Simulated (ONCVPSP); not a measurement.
# An ONCV potential for Ce, from input to tests

Do these settings give a usable potential? It is generated, then checked for transferability, scattering, ghosts and hardness.

The numbers are computed with ONCVPSP 4.0.1 (PBE, scalar-relativistic, spin-unpolarised reference atom).

**1. The design**

The settings as typed:

```json
{
 "element": "cerium (Ce, Z = 58)",
 "type": "optimised norm-conserving Vanderbilt (ONCV)",
 "frozen core": "[Kr] 4d10",
 "valence charge": "12",
 "reference configuration": "4f1 5s2 5p6 5d1 6s2",
 "partial waves": "5s+6s: rc 2.35 bohr, ncon 4, nbas 8, qcut 4.6 1/bohr, 2 projectors; 5p: rc 2.60 bohr, ncon 4, nbas 7, qcut 4.8 1/bohr, 2 projectors, debl 0.4 Ha; 5d: rc 3.50 bohr, ncon 3, nbas 7, qcut 4.5 1/bohr, 1 projector; 4f: rc 1.50 bohr, ncon 4, nbas 9, qcut 10 1/bohr, 2 projectors, debl 3.8 Ha",
 "local potential": "polynomial inside 1.30 bohr (lpopt 5, dvloc0 0 Ha)",
 "core correction": "Teter function, fcfact 3, rcfact 1.6"
}
```

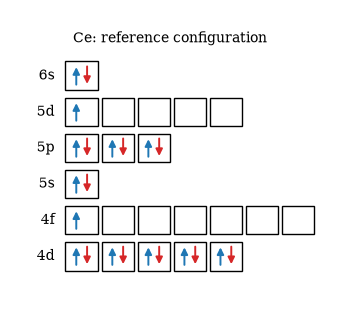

The outer shells as boxes. The arrows follow Hund's rule for the drawing; the calculation itself is spin-unpolarised.

An earlier all-electron run gives the scale for the radii.

All-electron outer shells of the reference configuration (PBE, scalar-relativistic, ld1.x):

| shell | level (eV) | outermost node (bohr) | outermost maximum (bohr) |
| --- | --- | --- | --- |
| 4d | -110.49 | 0.31 | 0.66 |
| 5s | -40.59 | 0.75 | 1.37 |
| 5p | -23.22 | 0.81 | 1.55 |
| 4f | -5.38 | – | 0.71 |
| 6s | -3.74 | 1.82 | 3.72 |
| 5d | -3.06 | 0.92 | 2.15 |
| 6p | -1.35 | 2.16 | 4.90 |

**2. The generation run**

Input file Ce.dat:

```
# ATOM AND REFERENCE CONFIGURATION
# atsym  z   nc   nv     iexc    psfile
  Ce 58.00    9    5        4      upf
#
#   n    l    f
    1    0    2.00
    2    0    2.00
    2    1    6.00
    3    0    2.00
    3    1    6.00
    3    2   10.00
    4    0    2.00
    4    1    6.00
    4    2   10.00
    4    3    1.00
    5    0    2.00
    5    1    6.00
    5    2    1.00
    6    0    2.00
#
# PSEUDOPOTENTIAL AND OPTIMIZATION
# lmax
    3
#
#   l,   rc,      ep,       ncon, nbas, qcut
    0    2.35    0.00    4    8    4.60
    1    2.60    0.00    4    7    4.80
    2    3.50    0.00    3    7    4.50
    3    1.50    0.00    4    9   10.00
#
# LOCAL POTENTIAL
# lloc, lpopt,  rc(5),   dvloc0
    4    5    1.30    0.00
#
# VANDERBILT-KLEINMAN-BYLANDER PROJECTORs
# l, nproj, debl
    0    2    1.40
    1    2    0.40
    2    1    1.00
    3    2    3.80
#
# MODEL CORE CHARGE
# icmod, fcfact, rcfact
    3    3.00    1.60
#
# LOG DERIVATIVE ANALYSIS
# epsh1, epsh2, depsh
   -3.00    5.00    0.02
#
# OUTPUT GRID
# rlmax, drl
    6.00    0.01
#
# TEST CONFIGURATIONS
# ncnf
    4
# nvcnf
#   n    l    f
    5
    4    3    1.00
    5    0    2.00
    5    1    6.00
    5    2    1.00
    6    0    1.00
#
    5
    4    3    1.00
    5    0    2.00
    5    1    6.00
    5    2    1.00
    6    0    0.00
#
    5
    4    3    1.00
    5    0    2.00
    5    1    6.00
    5    2    0.00
    6    0    0.00
#
    5
    4    3    0.00
    5    0    2.00
    5    1    6.00
    5    2    2.00
    6    0    1.00
#
```

Started as:

```bash
oncvpsp.x < Ce.dat > Ce.out
```

What the program wrote to Ce.out (without the consistency checks and plot data):

```text
ONCVPSP  (Optimized Norm-Conservinng Vanderbilt PSeudopotential)
scalar-relativistic version 4.0.1

#   n    l    f        energy (Ha)
    1    0    2.00    -1.4799411E+03
    2    0    2.00    -2.3695921E+02
    2    1    6.00    -2.1221216E+02
    3    0    2.00    -5.1025506E+01
    3    1    6.00    -4.3156225E+01
    3    2   10.00    -3.1981862E+01
    4    0    2.00    -1.0324820E+01
    4    1    6.00    -7.7563172E+00
    4    2   10.00    -4.0602388E+00
    4    3    1.00    -1.9776557E-01
    5    0    2.00    -1.4916576E+00
    5    1    6.00    -8.5351103E-01
    5    2    1.00    -1.1241853E-01
    6    0    2.00    -1.3761889E-01

Reference configufation results
  iterations    29
  all-electron total energy (Ha)   -8.86045642D+03

Begin loop to  construct optimized pseudo wave functions
and semi-local pseudopoentials for all angular momenta

Calculating optimized projector #   1

 for l=   0

    Fraction of norm inside rc  0.939528
    Optimizing pswf for qcut=   4.59 a_B^-1,  ecut=  10.56 Ha
    Residual kinetic energy error=  3.59D-05 Ha

    Energy error per electron        Cutoff
         Ha          eV             Ha
         0.01000     0.27211        5.86
         0.00100     0.02721        8.17
         0.00010     0.00272        9.73
         0.00001     0.00027       24.48

Calculating optimized projector #   2

 for l=   0

    Fraction of norm inside rc  0.060287
    Optimizing pswf for qcut=   4.59 a_B^-1,  ecut=  10.56 Ha
    Residual kinetic energy error=  2.94D-05 Ha

    Energy error per electron        Cutoff
         Ha          eV             Ha
         0.01000     0.27211        3.39
         0.00100     0.02721        7.47
         0.00010     0.00272        9.52
         0.00001     0.00027       15.03

WARNING wellstate: negative energy specified for n= 6 l=  1
WARNING scattering state with energy  0.25000000
WARNING will be used for the first projector

   Wellstate for l =  1  n =  6
     eigenvalue =   0.2500
     asymptotic potential =   0.7500
     half-point radius =  4.2372

Calculating optimized projector #   1

 for l=   1

    Fraction of norm inside rc  0.909397
    Optimizing pswf for qcut=   4.81 a_B^-1,  ecut=  11.56 Ha
    Residual kinetic energy error=  2.28D-06 Ha

    Energy error per electron        Cutoff
         Ha          eV             Ha
         0.01000     0.27211        3.87
         0.00100     0.02721        5.08
         0.00010     0.00272        7.14
         0.00001     0.00027       10.33

Calculating optimized projector #   2

 for l=   1

    Fraction of norm inside rc  0.167019
    Optimizing pswf for qcut=   4.81 a_B^-1,  ecut=  11.56 Ha
    Residual kinetic energy error=  2.19D-05 Ha

    Energy error per electron        Cutoff
         Ha          eV             Ha
         0.01000     0.27211        3.71
         0.00100     0.02721        5.35
         0.00010     0.00272        9.96
         0.00001     0.00027       15.06

Calculating optimized projector #   1

 for l=   2

    Fraction of norm inside rc  0.724377
    Optimizing pswf for qcut=   4.49 a_B^-1,  ecut=  10.10 Ha
    Residual kinetic energy error=  1.99D-08 Ha

    Energy error per electron        Cutoff
         Ha          eV             Ha
         0.01000     0.27211        4.20
         0.00100     0.02721        5.73
         0.00010     0.00272        6.96
         0.00001     0.00027        8.04

   Wellstate for l =  3  n =  6
     eigenvalue =   3.6022
     asymptotic potential =   4.1022
     half-point radius =  2.7465

Calculating optimized projector #   1

 for l=   3

    Fraction of norm inside rc  0.799955
    Optimizing pswf for qcut=  10.00 a_B^-1,  ecut=  50.03 Ha
    Residual kinetic energy error=  3.16D-04 Ha

    Energy error per electron        Cutoff
         Ha          eV             Ha
         0.01000     0.27211       41.35
         0.00100     0.02721       47.13
         0.00010     0.00272       99.91
         0.00001     0.00027      161.03

Calculating optimized projector #   2

 for l=   3

    Fraction of norm inside rc  0.171036
    Optimizing pswf for qcut=  10.00 a_B^-1,  ecut=  50.03 Ha
    Residual kinetic energy error=  3.51D-03 Ha

    Energy error per electron        Cutoff
         Ha          eV             Ha
         0.01000     0.27211       46.37
         0.00100     0.02721       85.64
         0.00010     0.00272      184.67
         0.00001     0.00027      220.97

Construct Vanderbilt / Kleinmman-Bylander projectors

B matrix Hermiticity error, ll=   0
   1   2    9.2655E-05

  Orthonormal projector coefficients  9.4012E+00  1.0585E+00

B matrix Hermiticity error, ll=   1
   1   2    1.0041E-04

  Orthonormal projector coefficients  6.4032E+00  6.3376E-01

B matrix Hermiticity error, ll=   3
   1   2   -5.2344E-04

  Orthonormal projector coefficients -1.0726E+01 -3.9758E+00

Model core correction analysis
  based on d2Exc/dn_idn_j

d2excae - all-electron derivatives

   -1.851062D-02   -1.402508D-02   -1.088367D-02   -4.408601D-03
   -1.585221D-03
   -1.402470D-02   -2.637007D-02   -2.298185D-02   -9.152915D-03
   -1.669539D-03
   -1.088336D-02   -2.298185D-02   -2.296350D-02   -1.271378D-02
   -2.591705D-03
   -4.408390D-03   -9.152708D-03   -1.271365D-02   -1.752935D-02
   -1.344632D-02
   -1.584970D-03   -1.669175D-03   -2.590917D-03   -1.344251D-02
   -2.373447D-02

d2excps - pseudofunction derivatives with no core correction

   -7.224634D-02   -3.391654D-02   -2.301196D-02   -5.726478D-03
   -3.484838D-03
   -3.392229D-02   -3.168497D-02   -2.521912D-02   -9.553992D-03
   -2.287519D-03
   -2.301948D-02   -2.521955D-02   -2.410870D-02   -1.292872D-02
   -2.910368D-03
   -5.727732D-03   -9.553814D-03   -1.292852D-02   -1.784555D-02
   -1.353236D-02
   -3.485321D-03   -2.287173D-03   -2.909596D-03   -1.352858D-02
   -2.380032D-02

rms 2nd derivative error    1.268899E-02

rmatch, rhocmatch    1.1587    4.0509

Teter function model core charge with specified parameters

d2excps - pseudofunction derivatives with core correction

   -4.072667D-02   -2.136332D-02   -1.507644D-02   -4.604417D-03
   -2.349728D-03
   -2.136449D-02   -2.154008D-02   -1.918019D-02   -8.361728D-03
   -1.544050D-03
   -1.507726D-02   -1.918011D-02   -1.959734D-02   -1.182034D-02
   -2.540067D-03
   -4.604396D-03   -8.361494D-03   -1.182021D-02   -1.731017D-02
   -1.340950D-02
   -2.349602D-03   -1.543687D-03   -2.539295D-03   -1.340560D-02
   -2.367354D-02

rms 2nd derivative error    5.307332E-03

Pseudoatom total energy  -39.390689

Diagnostic tests using Vanderbilt-Kleinman-Bylander pseudopotentials
  1 or more projectors used as specified by nproj input data

   l    rcore       rmatch      e in        delta e   norm test  slope test

   0   2.3611069   2.4327953  -1.4916576  -0.0000016   1.0000019   0.9999970
   0   2.3611069   2.4327953  -0.1376189   0.0000013   1.0000212   1.0000168

   1   2.6138540   2.6932163  -0.8535110  -0.0000003   1.0000725   1.0000742
   1   2.6138540   2.6932163   0.2500000   0.0000050   1.0001515   1.0001515

   2   3.5041476   3.6105411  -0.1124185  -0.0000014   0.9999990   0.9999916

   3   1.5075340   1.5533060  -0.1977656   0.0000020   1.0001496   1.0001340
   3   1.5075340   1.5533060   3.6022344   0.0001414   1.0002003   1.0002003

 Testing for bound ghosts
   n   l    E NL Schr. Eq   E Basis Diag.   E Cutoff

   1   0       -1.491659       -1.491658     47.43
       0                       -1.237339     47.43  WARNING - GHOST(-)
   2   0       -0.137618       -0.112940     47.43

   2   1       -0.853511       -0.853508     32.79

   3   2       -0.112420       -0.112172     15.01

   4   3       -0.197764       -0.195762    217.23

 Testing for highly-localized positive-energy ghosts
       l    <radius>/rc     E Basis Diag.   E Cutoff

       1        0.813139        2.631571     32.79  WARNING - GHOST(+)

Test configuration 0

   n   l     f        eae           eps        diff
   1   0  2.0000-1479.94110866
   2   0  2.0000 -236.95921040
   2   1  6.0000 -212.21215917
   3   0  2.0000  -51.02550606
   3   1  6.0000  -43.15622483
   3   2 10.0000  -31.98186178
   4   0  2.0000  -10.32482030
   4   1  6.0000   -7.75631720
   4   2 10.0000   -4.06023881
   4   3  1.0000   -0.19776557   -0.19776358    2.00D-06
   5   0  2.0000   -1.49165757   -1.49165916   -1.59D-06
   5   1  6.0000   -0.85351103   -0.85351134   -3.09D-07
   5   2  1.0000   -0.11241853   -0.11241991   -1.37D-06
   6   0  2.0000   -0.13761889   -0.13761760    1.30D-06

    Total energies and differences
      AE_ref= -8.86045642D+03  AE_tst= -8.86045642D+03  dif=  0.00D+00
      PS_ref= -3.93906892D+01  PS_tst= -3.93906892D+01  dif=  4.26D-14
      PSP excitation error= -4.26D-14

Test configuration 1

   n   l     f        eae           eps        diff
   1   0  2.0000-1480.16007880
   2   0  2.0000 -237.17727305
   2   1  6.0000 -212.43027002
   3   0  2.0000  -51.24341272
   3   1  6.0000  -43.37413539
   3   2 10.0000  -32.19975493
   4   0  2.0000  -10.54259113
   4   1  6.0000   -7.97405561
   4   2 10.0000   -4.27786647
   4   3  1.0000   -0.41470364   -0.41539547   -6.92D-04
   5   0  2.0000   -1.70862914   -1.70900961   -3.80D-04
   5   1  6.0000   -1.06993806   -1.07000161   -6.36D-05
   5   2  1.0000   -0.31469321   -0.31462444    6.88D-05
   6   0  1.0000   -0.31201117   -0.31209773   -8.66D-05

    Total energies and differences
      AE_ref= -8.86045642D+03  AE_tst= -8.86023334D+03  dif=  2.23D-01
      PS_ref= -3.93906892D+01  PS_tst= -3.91675303D+01  dif=  2.23D-01
      PSP excitation error= -7.47D-05

Test configuration 2

   n   l     f        eae           eps        diff
   1   0  2.0000-1480.41747061
   2   0  2.0000 -237.43339831
   2   1  6.0000 -212.68646148
   3   0  2.0000  -51.49912321
   3   1  6.0000  -43.62985240
   3   2 10.0000  -32.45548012
   4   0  2.0000  -10.79787533
   4   1  6.0000   -8.22927087
   4   2 10.0000   -4.53288251
   4   3  1.0000   -0.66805954   -0.66976890   -1.71D-03
   5   0  2.0000   -1.96141576   -1.96244172   -1.03D-03
   5   1  6.0000   -1.32058656   -1.32086350   -2.77D-04
   5   2  1.0000   -0.54588356   -0.54580730    7.63D-05

    Total energies and differences
      AE_ref= -8.86045642D+03  AE_tst= -8.85982612D+03  dif=  6.30D-01
      PS_ref= -3.93906892D+01  PS_tst= -3.87600182D+01  dif=  6.31D-01
      PSP excitation error= -3.70D-04

Test configuration 3

   n   l     f        eae           eps        diff
   1   0  2.0000-1480.81149717
   2   0  2.0000 -237.83077466
   2   1  6.0000 -213.08373478
   3   0  2.0000  -51.89343533
   3   1  6.0000  -44.02418306
   3   2 10.0000  -32.85042818
   4   0  2.0000  -11.18922491
   4   1  6.0000   -8.62048481
   4   2 10.0000   -4.92396187
   4   3  1.0000   -1.05268605   -1.05034430    2.34D-03
   5   0  2.0000   -2.33978250   -2.33915518    6.27D-04
   5   1  6.0000   -1.68760204   -1.68758412    1.79D-05

    Total energies and differences
      AE_ref= -8.86045642D+03  AE_tst= -8.85912132D+03  dif=  1.34D+00
      PS_ref= -3.93906892D+01  PS_tst= -3.80551960D+01  dif=  1.34D+00
      PSP excitation error= -3.97D-04

Test configuration 4

   n   l     f        eae           eps        diff
   1   0  2.0000-1480.43234002
   2   0  2.0000 -237.47695807
   2   1  6.0000 -212.72520235
   3   0  2.0000  -51.59104607
   3   1  6.0000  -43.72069508
   3   2 10.0000  -32.54181751
   4   0  2.0000  -10.85596085
   4   1  6.0000   -8.27774614
   4   2 10.0000   -4.56390788
   5   0  2.0000   -1.83541777   -1.84123612   -5.82D-03
   5   1  6.0000   -1.17010640   -1.17139177   -1.29D-03
   5   2  2.0000   -0.36146442   -0.35803364    3.43D-03
   6   0  1.0000   -0.32879093   -0.32954989   -7.59D-04

    Total energies and differences
      AE_ref= -8.86045642D+03  AE_tst= -8.86004390D+03  dif=  4.13D-01
      PS_ref= -3.93906892D+01  PS_tst= -3.89968742D+01  dif=  3.94D-01
      PSP excitation error=  1.87D-02
```

It took 5.3 s on 1 thread of AMD EPYC 9R45, shared host.

The projector energies used in the p channel were -0.854, 0.250 Ha; the program set a typed value aside.

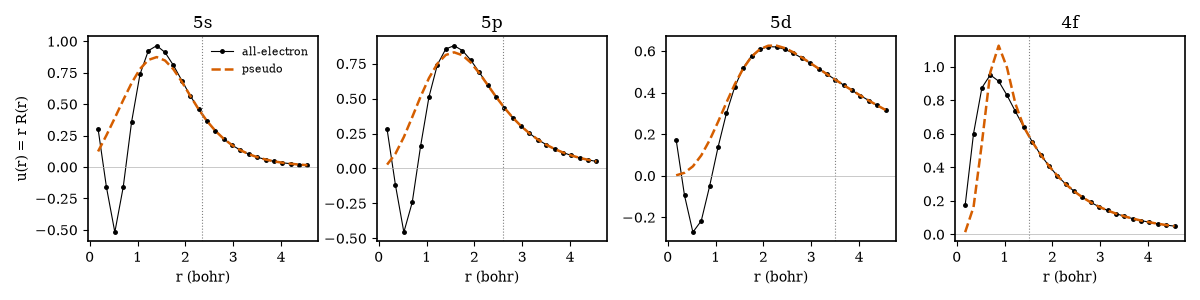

All-electron and pseudo partial waves (5s, 5p, 5d, 4f), with the matching radii dotted. The curves join 26 sampled radii, too few to resolve the innermost nodes.

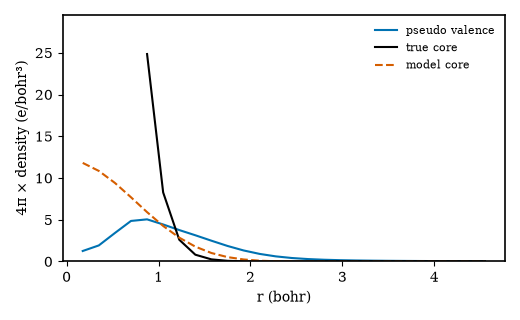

Valence density, true core and model core. The true core is left out near the nucleus, where the program caps it.

**3. Transferability, from the output's test configurations**

The tests as a table, with energies relative to 4f1 5s2 5p6 5d1 6s2.

```tsv
valence configuration	charge	ΔE all-electron (eV)	error AE − PS (meV)
4f1 5s2 5p6 5d1 6s1	+1	6.070	-2.0
4f1 5s2 5p6 5d1 6s0	+2	17.151	-10
4f1 5s2 5p6 5d0 6s0	+3	36.330	-11
4f0 5s2 5p6 5d2 6s1	+1	11.225	+509
```

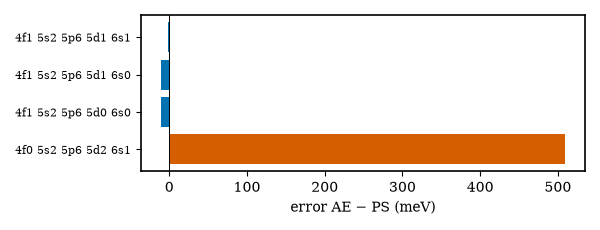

Error of the potential in each test configuration.

**4. Logarithmic derivatives**

Taken from the files of the generation run. The phase is arctan(r·R′/R) of the radial function R, unwrapped, with energies in Ha. A pole is an energy at which the radial function vanishes at the test radius. The pseudo phase is shifted by a multiple of π to meet the all-electron one at the reference energy. Levels narrower than the energy grid can be missing from the poles. The last column is the largest difference on the grid between −0.5 and +0.5 Ha.

| channel | radius (bohr) | reference (Ha) | poles AE | poles PS | window around the reference with phases within 0.05 rad (Ha) | largest difference near zero (rad) |
| --- | --- | --- | --- | --- | --- | --- |
| s | 2.39 | -0.14 | -1.24, 3.46 | -1.25, -1.22, 3.42 | above -1.2 | 0.000 |
| p | 2.65 | -0.85 | -0.61, 3.10 | -0.61, 2.52, 3.60 | below 2.5 | 0.000 |
| d | 3.55 | -0.11 | 0.09, 1.93, 4.84 | 0.09, 1.77, 3.27 | below 0.7 | 0.002 |
| f | 1.53 | -0.20 | 0.40 | 0.40 | the whole range | 0.001 |

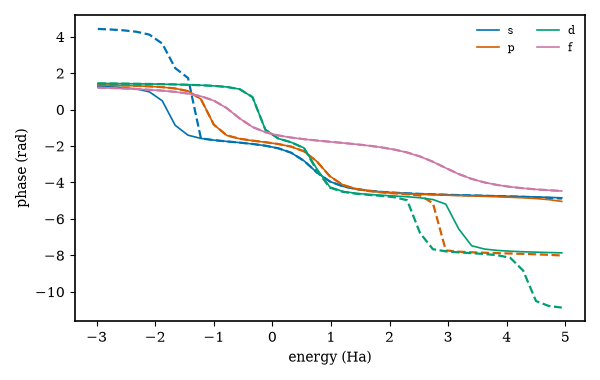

Phases by channel: all-electron solid, pseudo dashed.

**5. Plane-wave cutoff and ghosts**

Read off the output, the cutoffs (Ha) at which the residual kinetic energy of the hardest occupied pseudo-wave falls to 1 and 0.1 mHa per electron: 47 Ha and 100 Ha.

The program's own ghost test: GHOST(-) flagged for s at -33.7 eV; GHOST(+) flagged for p at 71.6 eV.

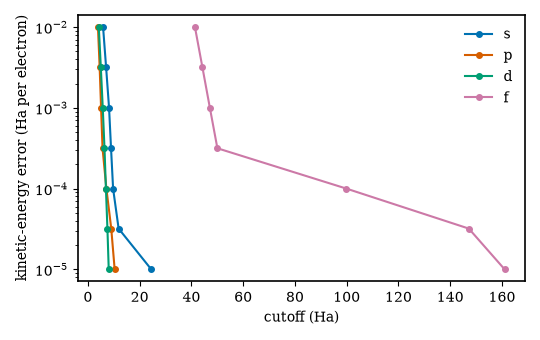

Convergence profile of the first projector's wave in each channel.

**6. What came out**

```
                                                quantity                              value
  cutoffs for 1 and 0.1 mHa per electron, occupied waves                   47 Ha and 100 Ha
                                            bound ghosts                     s at -33.67 eV
                                          GHOST(+) flags                         p at 72 eV
                            largest test error (AE − PS)  +509 meV, for 4f0 5s2 5p6 5d2 6s1
largest phase difference near zero energy, channels read                          0.002 rad
 rms error of d²Exc/dn², without and with the model core                 12.69 and 5.31 mHa
                 projector energies reset by the program                p: -0.854, 0.250 Ha
```

It has a bound ghost (s), a state that the atom doesn't have, and that rules the file out. The worst unpolarised test, 4f0 5s2 5p6 5d2 6s1, is off by 509 meV on 11.2 eV; by total energies transferability rates as poor. By its cutoff, 47 Ha for the looser tolerance, it is hard. At the looser tolerance the 4f wave is the slowest; 5s needs 8 Ha. Near zero energy the phases of the channels with partial waves agree within 0.002 rad. The program also flags highly localised states, GHOST(+) (p). These are tests on the free atom; a crystal test is still owed.
